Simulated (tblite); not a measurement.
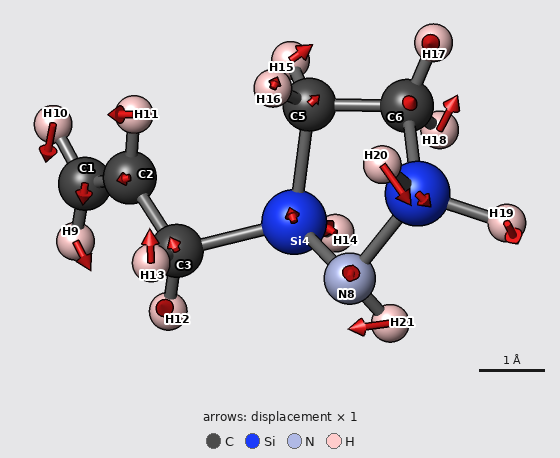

This is a relaxation of C5H13NSi2. The starting structure is drawn; red arrows show the displacements, at their true length. The two geometries are superimposed by the best rigid fit.

Style: ball-and-stick. Shown at a tilt.

Theory: GFN2-xTB geometry optimisation, gas phase (tblite). 

> Describe the change and its energy.

Over 130 geometry steps the energy falls by 20.2 kcal/mol. An H atom moves most after the best rigid fit: 0.79 Å. Largest moves by element: H 0.79 Å, N 0.40 Å, C 0.38 Å, Si 0.33 Å. Among the contacts that change: N–Si 1.802 → 1.733 Å, H–N 1.056 → 1.004 Å, C–Si 1.864 → 1.907 Å, H–Si 1.446 → 1.474 Å. Bond angles that change, for instance: Si–N–H 104.4° → 121.6°, Si–N–Si 101.3° → 117.5°, Si–N–H 107.9° → 120.8°. Among other motions, torsion angles change about C–Si by about 20°, C–Si by about 20°.

Time and hardware: the GFN2-xTB geometry optimisation behind this (21 atoms in its input) took 1.2 s on one thread of Intel Xeon Platinum 8488C, with a peak memory of 0.18 GiB. The host was shared with other jobs.
